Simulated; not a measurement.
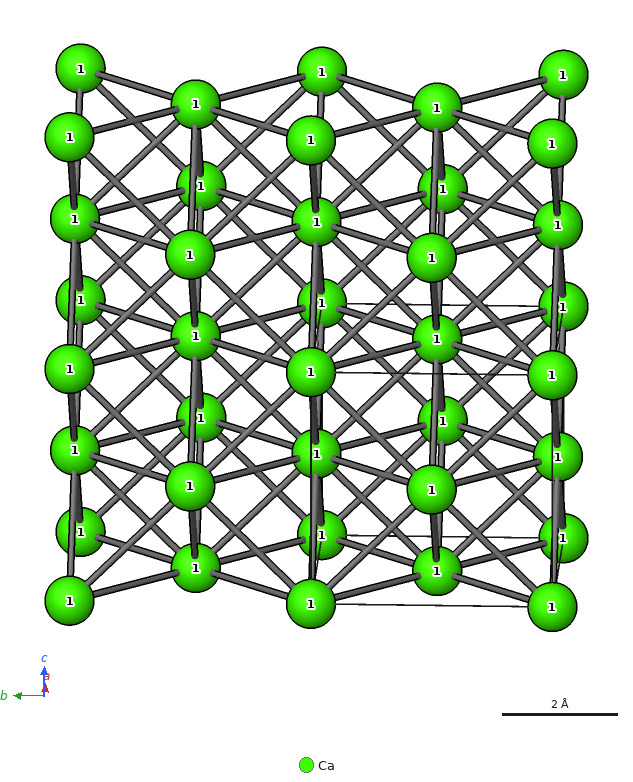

*The structure (ball-and-stick view of the cell 4 times as large as that of the calculation, set on its symmetry axes, repeated 1 × 2 × 2, seen at an oblique angle; atoms are numbered from 1 in the order of the input). An atom can appear more than once, as a periodic image.*

Near neighbours in the periodic cell (some may lie outside the picture): Ca has 12 Ca at 2.99 Å.

Run report: Ca, single-point calculation

- system: Ca (Fm-3m, 1 atom in the cell)
- method: DFT, PBE, norm-conserving pseudopotentials, the program's default files, scalar-relativistic, no spin polarisation

Its volume is 0.45 times that of the source entry. It belongs to a series of runs on one base structure; here: volume scaled by 0.45, norm-conserving files. Figures and captions count atoms from 1; the log counts them from 0 in places.

### Input file
```yaml
crystal:
  lattice:
    - [0.0, 2.117088459, 2.117088459]
    - [2.117088459, 0.0, 2.117088459]
    - [2.117088459, 2.117088459, 0.0]
  atoms:
    - { symbol: Ca, position: [0.0, 0.0, 0.0] }
kpoints:
  mp_grid: { grid: [12, 12, 12] }
scf:
  occupations: { method: fermi_dirac, width: 0.08 }
hamiltonian:
  xc: pbe
  pseudopotentials: { kind: nc }
output:
  forces: true
  stress: true
  eigenvalues: true
```

Run on 1 thread of Arm Neoverse V1, 112 GiB of memory available, shared host.

Launched with:
```bash
dft run input.yaml --threads 1 --pin off --max-ram 2048MiB --backend cpu --events-out ev --progress --plain --runs-dir out
```

### Output
```
Engine: dft, aarch64-unknown-linux-gnu
Pseudopotentials: kind: nc
Pseudopotential: Ca, nc, valence charge 10, recommended cutoff 925.187132 eV (normal), Ca.nc.paw (PseudoDojo's, or run here from an input of PseudoDojo's: the run reads no file of this project's for it)
Functional definition: PBE
  parameter kappa = 0.804
  parameter beta = 0.06672455060314922
  exchange = pbe_x(kappa = kappa, mu = beta*pi^2/3)
  correlation = pbe_c(beta = beta)
Crystal: 1 atoms, lattice volume = 18.978 Å³
Basis set: ecut = 925.187132 eV, 1243 PW (Γ), exchange–correlation on 60×60×60 points (8 copies of the dense FFT grid, shifted against one another)
Bands: 9, of which v1, the nominal top of the filled ones, is band 5 counted from 1 (4 counted from 0)
Symmetry: 48 space group operations
Space group: Fm-3m (ITA 225), of the structure as read, at distance tolerance 2.7e-5 Å
k-points: 72 of 1728
Non-local potential: Ca, projectors of the file, l = 0: 2, l = 1: 2, l = 2: 2
Initial density: superposition of atomic densities (chi_scale 0.1, normalization cell)
Initial wavefunctions: pseudopotential atomic-orbital guess
Functional: x = pbe(κ = 0.804, μ = 0.2195149727645171), c = pbe(β = 0.06672455060314922)
SCF iter   1: F=—  HF=-1051.519571 eV  |F-HF|=—  |Δ(HF+E_count)|=         —  Δρ=1.63e-2  dr2=3.17e-2  ethr=3.10e-3  ⟨swp⟩=6.7  Hψ=5950  notcnv=0
preconditioner: auto → none  [metal: Δε(μ)=0.007 eV  Ē_g=20.083 eV  σ=0.080 eV  W_gap=0.02  n_scr=0 (ndim 8)  ℏωp=24.1 eV  f_vac=0.000  D(μ)=1.13/eV (n_scr^D=14)]
SCF iter   2: F=—  HF=-1051.519562 eV  |F-HF|=—  |Δ(HF+E_count)|=   9.17e-6  Δρ=8.13e-3  dr2=7.49e-3  ethr=3.17e-4  ⟨swp⟩=1.1  Hψ=1229  notcnv=0
SCF iter   3: F=—  HF=-1051.519513 eV  |F-HF|=—  |Δ(HF+E_count)|=   4.88e-5  Δρ=8.85e-4  dr2=9.92e-5  ethr=7.49e-5  ⟨swp⟩=1.0  Hψ=648  notcnv=0
SCF iter   4: F=—  HF=-1051.519472 eV  |F-HF|=—  |Δ(HF+E_count)|=   4.13e-5  Δρ=1.82e-4  dr2=3.80e-6  ethr=9.92e-7  ⟨swp⟩=2.0  Hψ=991  notcnv=0
SCF iter   5: F=-1051.519471 eV  HF=-1051.519471 eV  |F-HF|=2.47e-8  |Δ(HF+E_count)|=   5.88e-7  Δρ=2.69e-5  dr2=3.04e-8  ethr=1.00e-9  ⟨swp⟩=6.0  Hψ=4467  notcnv=0
SCF 1 converged in 5 iterations: F = -1051.519471 eV  dr2 = 3.04e-8
```

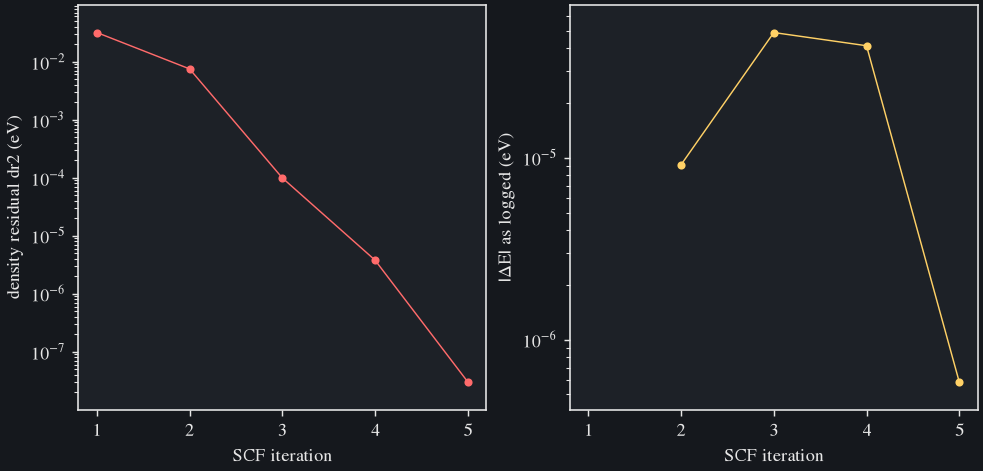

*Convergence of the self-consistent field: density residual dr2 and size of the energy change against the SCF iteration.*

The residual falls at every step.

```
SCF converged after 5 iterations
Free energy (F): -1051.519471 eV
Harris-Foulkes:  -1051.519471 eV  (|F-HF|=2.47e-8)
Internal energy: -1051.496531 eV  (E = F + TS)
E sigma→0 (E₀):  -1051.508001 eV
Entropy (-TS):   -0.022940 eV (-22.940 meV/atom)
Fermi energy:    13.037407 eV
--- Per-component energies (eV) ---
  E_band       = -82.257449
  E_kinetic    = 376.897796
  E_local      = -712.880614  (includes V_loc(G=0)·N_el)
  E_nonlocal   = 87.469272
  E_hartree    = 180.332338
  E_xc         = -203.702310
  E_vxc        = -194.410921  (∫ρ·V_xc dr)
  E_ewald      = -779.613012
  E_smearing   = -0.022940  (= −TS)
  E_closure    = -0.000000  (closes the sum)
  Σ components = -1051.519471   (vs F -1051.519471, Δ=0.00e0)
--- Forces (eV/Å), atoms counted from 1 ---
  atom   1  Ca     0.00000000     0.00000000     0.00000000
  max |Σ_I F_I| component: 3.29e-32 eV/Å
--- Stress (GPa, compression-positive) ---
       43.355637       0.000000      -0.000000
       -0.000000      43.355637       0.000000
       -0.000000       0.000000      43.355637
  P = ⅓ Tr σ = 43.3556 GPa (433.556 kbar)
--- Band table (eV; the first three rows and the last of 72) ---
  k-point 0: bands = ["-27.7147", "-7.8451", "-7.8451", "-7.8451", "8.4867", "16.2812", "16.2812", "16.2812", "18.8150"]
  k-point 1: bands = ["-27.6909", "-7.9735", "-7.8588", "-7.8588", "8.7457", "16.0244", "16.3894", "16.3894", "18.7010"]
  k-point 2: bands = ["-27.6252", "-8.3135", "-7.8959", "-7.8959", "9.4512", "15.4513", "16.5976", "16.5976", "18.5456"]
  k-point 71: bands = ["-27.2241", "-8.9480", "-8.9480", "-8.4727", "12.5556", "14.4829", "14.4829", "17.7004", "20.9822"]
```

### Summary

```csv
quantity,value
outcome,converged
space group (tolerance 0.01 Å),Fm-3m (225)
electrons treated,10
free energy,−1051.5195 eV
Fermi energy,13.037 eV
pressure,43.36 GPa
largest force (length of the vector),under 0.001 eV/Å
wall time,2.4 s
peak memory,0.27 GiB
```

### Notes

The cell is under a pressure of 43 GPa at this level, so it is not at its equilibrium volume.
